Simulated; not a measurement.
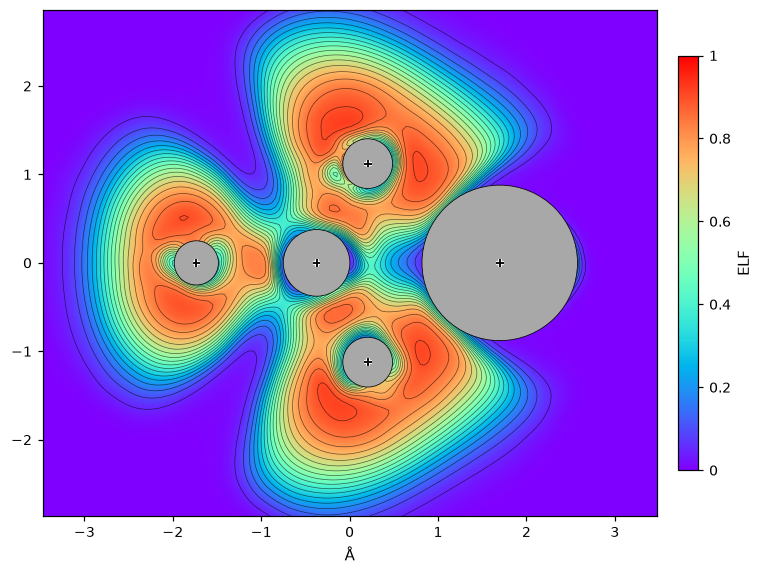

The electron localisation function on a plane through atoms (crosses mark nuclei in the plane; grey discs cover the cores).

All numbers below come from isolated molecule in a Gaussian basis; Kohn-Sham density functional theory, functional PBE0.

Candidates:
A. CH10Si3
B. B2FH5Si
C. CFLiO2

### Which candidate gave the map?

Candidate C: CFLiO2 on the molecular plane, which holds C, F, Li and O. C–O (1.26 Å): the ELF peaks at about 0.85 between the atoms: a polar covalent bond. C–F (1.36 Å): the ELF peaks at about 0.85 between the atoms; a shared but strongly polarised pair.

Cost: 3 timed runs behind this (inputs of 5 to 14 atoms) needed 5.1 to 14 s of wall time each, on 1 to 2 threads of Arm Neoverse V1. The hosts were shared, and the program was a development build.
